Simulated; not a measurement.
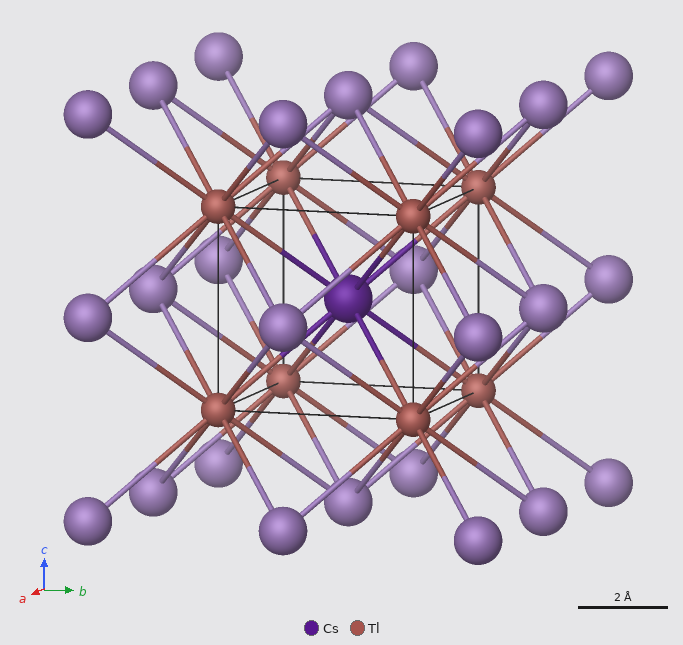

The crystal in a ball-and-stick representation, seen slightly off an axis. The conventional unit cell is outlined; an atom on or near a face, edge or corner is repeated at each equivalent position. Atoms just outside the outline that bond to atoms inside are added, in fainter colours.

CsTl, caesium chloride (CsCl, B2) type, space group Pm-3m (No. 221), a = 4.664 Å, b = 4.664 Å, c = 4.664 Å, α = 90.00°, β = 90.00°, γ = 90.00°. The structure comes from a structure type filled with these elements by a generator (whether the compound takes this form wasn't checked). Earlier steps of the study may have refined or changed the cell and positions. It went into a calculation with the program.

This one geometry was computed with an electronic-structure code (DFT, plane waves, PAW) at three levels of theory: PBE, PBE with spin-orbit coupling and r2SCAN.

**How does the band gap change with the level of theory?**

All levels give a metal.

**Collect the results in a table.**

| level | cutoff (eV) | k-mesh of the run's cell | gap (eV) | pressure (GPa) |
| --- | --- | --- | --- | --- |
| PBE | 420 | 12×12×12 | metal | 0.0 |
| PBE with spin-orbit coupling | 420 | 12×12×12 | metal | 0.1 |
| r2SCAN | 500 | 12×12×12 | metal | -0.5 |

Gaps are taken on the k-mesh, the band path or extra points of each run.

Wall-clock times with 2 atoms in the input: PBE single point, 33 s; r2SCAN single point, 62 s; PBE single point with spin-orbit coupling, 79 s. They ran on one thread of Intel Xeon Platinum 8259CL (Skylake/Cascade Lake). The times give a sense of scale, and aren't a controlled comparison. The hosts were shared, so the times are rough. The program was a development build.
